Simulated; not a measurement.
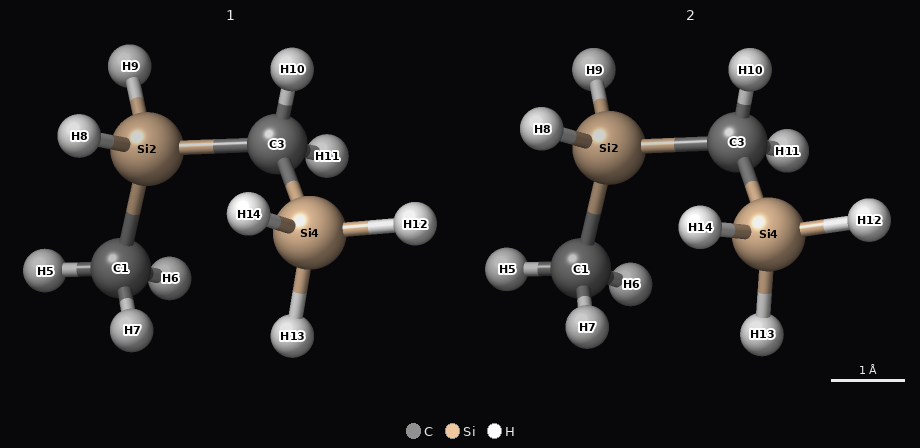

Two geometries of C2H10Si2, drawn at one scale. One is the start of a relaxation, the other its converged end. A ball-and-stick model, seen from a free direction.

Theory: RKS PBE0-D4/def2-TZVP. Set-up: force threshold 0.005 eV/Å; at most 150 steps.

Which geometry has the lower energy?

Answer. Structure 2 is the relaxed one. The start comes from PBE-D4/def2-SVP. H14 moves most after the best rigid fit: 0.26 Å. By element the largest moves are H 0.26 Å, C 0.09 Å, Si 0.08 Å. Near-neighbour distances that change, for instance: Si2–C3 1.898 → 1.875 Å, C1–Si2 1.890 → 1.870 Å, Si2–H8 1.508 → 1.490 Å, C3–H10 1.112 → 1.096 Å. After 12 geometry steps the energy has fallen by 1.17 kcal/mol. The largest force component goes from 0.48 to 0.0015 eV/Å. The forces were under the threshold at step 4 (counted from 0), but the run went on from there.

Timing: the PBE0-D4/def2-TZVP relaxation behind this (14 atoms in its input) needed 23 s on 4 threads of Intel Xeon 6975P-C. Launch command: `dft run in.yaml --threads 4 --pin off --events-out ev --progress --plain --max-ram 10444MiB`. The host was shared with other jobs. The program was a development build.
